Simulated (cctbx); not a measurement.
# Structure factors of CO₂: free atoms against the crystal

CO₂, tetragonal, space group P4₂/mnm (No. 136); a = 5.540 Å and c = 2.144 Å. Static structure factors of the conventional cell, from a PBE density from GPAW (a 550 eV cutoff and 4 × 4 × 9 k-points), are set against those of free spherical atoms at the same places. The geometry is the one relaxed with PBE. The right panel gives the relative changes of the structure factors for X-rays and for electrons, without the weakest reflections.

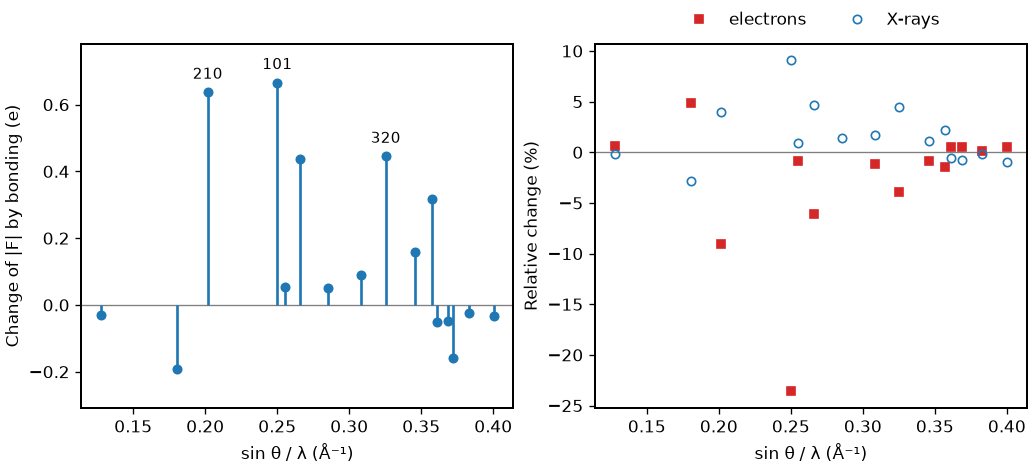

Among the reflections shown the largest change is on 101: |F| goes from 7.33 to 8.00 e, a change of +9.1 %. Electrons feel the nuclei and the electrons together, and at low angles the two nearly cancel, so the same change of density weighs more: for electrons the structure factor of 101 changes by −23.6 %, for X-rays by 9.1 %.

Whether CO₂ takes this structure at room conditions isn't tested here.

Unless a measurement is named, the values are calculated.

Wall times in the study that this comes from, which may hold more runs than are used here (CO2), on shared hosts:

| program | run | level | atoms | k-mesh | cutoff | hardware | wall time |
| --- | --- | --- | --- | --- | --- | --- | --- |
| GPAW | SCF and density | PBE | 6 | 9×4×4 | 550 eV | 4 MPI ranks of AMD EPYC 7B13 (Zen 3) | 9.2 s |
| cctbx | structure factors | – | – | – | – | 1 thread of AMD EPYC 7B13 (Zen 3) | 0.29 s |

Each time is that of one step. Some steps read the files of earlier runs, which need not all be listed here.
